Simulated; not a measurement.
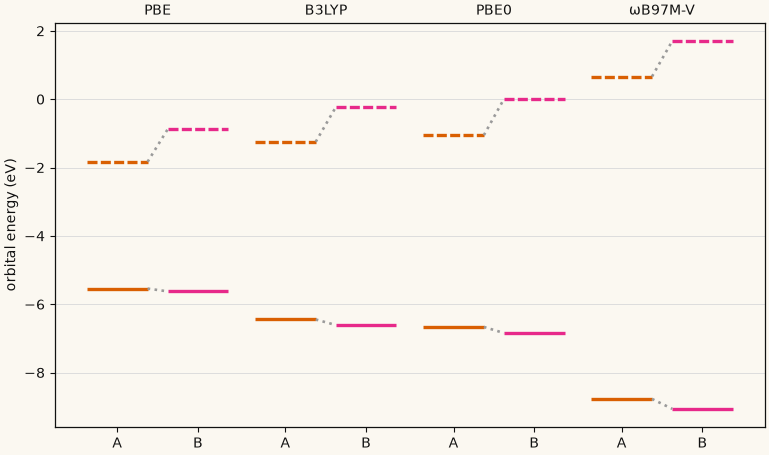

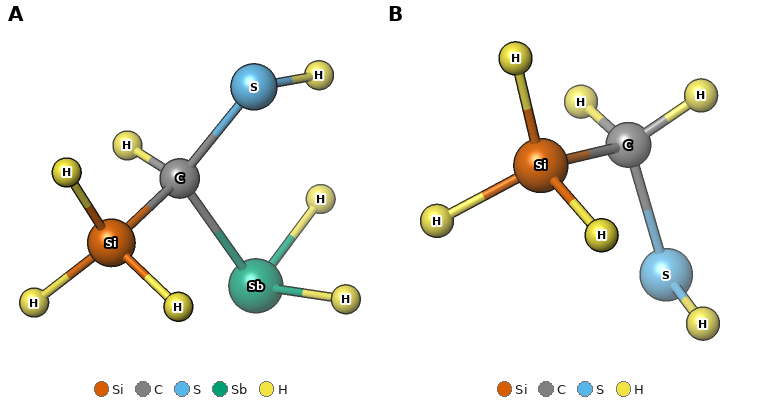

One change: A, CH₇SSbSi (SMILES [SiH3][C@@H](S)[SbH2]), becomes B, CH₆SSi (SMILES [SiH3]CS). SbH₂ on C is replaced by H. HOMO (solid) and LUMO (dashed) computed in def2-TZVPP at PBE0-D4/def2-TZVP geometries, both minima by their frequencies, gas phase. Empty levels above zero depend strongly on the basis.

What does the change do to HOMO and LUMO?

PBE: the HOMO falls by 0.08 eV, the LUMO rises by 0.96 eV, and the separation goes from 3.71 to 4.75 eV. B3LYP: the HOMO falls by 0.16 eV, the LUMO rises by 1.02 eV, and the separation goes from 5.20 to 6.38 eV. PBE0: the HOMO falls by 0.18 eV, the LUMO rises by 1.06 eV, and the separation goes from 5.61 to 6.85 eV. ωB97M-V: the HOMO falls by 0.29 eV, the LUMO rises by 1.04 eV, and the separation goes from 9.43 to 10.76 eV.

Do the functionals agree on the effect?

They agree on the direction for both levels; the HOMO shift lies between −0.29 and −0.08 eV and the LUMO shift between 0.96 and 1.06 eV, while the separations themselves differ by up to 6.0 eV between functionals.

Caveats: core potentials past krypton; spin-orbit coupling is left out, and with Sb it can shift these values.
